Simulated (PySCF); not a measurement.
```xyz
25

W    -1.8490   -1.8057   -0.0443
Cl   -1.4793   -1.4453    2.2581
Cl   -1.4205   -1.3876   -2.3267
O    -3.5346   -1.5252   -0.0616
O    -1.6073   -3.4976   -0.0605
N     0.4841   -1.3778   -0.0091
C     1.3366   -2.4018   -0.0090
C     2.7145   -2.2120    0.0090
C     3.2037   -0.9099    0.0262
C     2.3068    0.1529    0.0266
C     0.9369   -0.1161    0.0086
C    -0.0979    0.9412    0.0078
C     0.1988    2.3052    0.0235
C    -0.8438    3.2259    0.0214
C    -2.1559    2.7645    0.0048
C    -2.3741    1.3906   -0.0106
N    -1.3691    0.5159   -0.0090
H     0.8832   -3.3964   -0.0234
H     3.3833   -3.0737    0.0089
H     4.2789   -0.7184    0.0399
H     2.6741    1.1786    0.0409
H     1.2316    2.6505    0.0370
H    -0.6290    4.2966    0.0332
H    -3.0036    3.4509    0.0031
H    -3.3782    0.9585   -0.0242
```

Geometry: PBE0-D3(BJ)/def2-SVP; core potentials replace the inner electrons of W.

These are results of PySCF 2.14.0, wB97X-D/def2-SVPD, SCF density, gas phase, scalar-relativistic core potentials on the heavy atoms, not measurements.

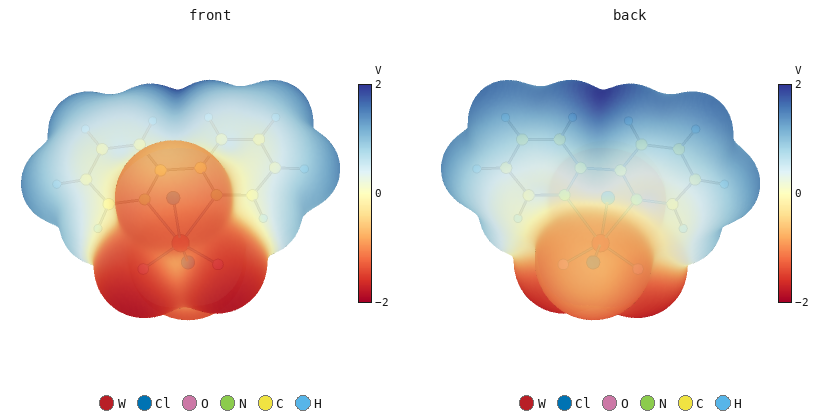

C₁₀H₈Cl₂N₂O₂W (WCl2O2(bpy)). The molecular electrostatic potential painted on the density surface at 0.001 e/bohr³, seen from the front and from behind; the colour scale runs from red (negative) to blue (positive).

Where is the surface potential most negative and most positive?

The most negative region (about −1.8 V) lies over O4 and O5, the most positive (about +1.9 V) over H21 and H22.

What dipole moment does the calculation give?

Its dipole moment is 11.09 D.

Time and hardware: the TDDFT wB97X-D/def2-SVPD run behind this (25 atoms in its input) took 8 min (wall time) on 2 threads of Intel Xeon Platinum 8259CL, with a peak memory of 4 GiB. The host was shared with other jobs, which can slow a run.
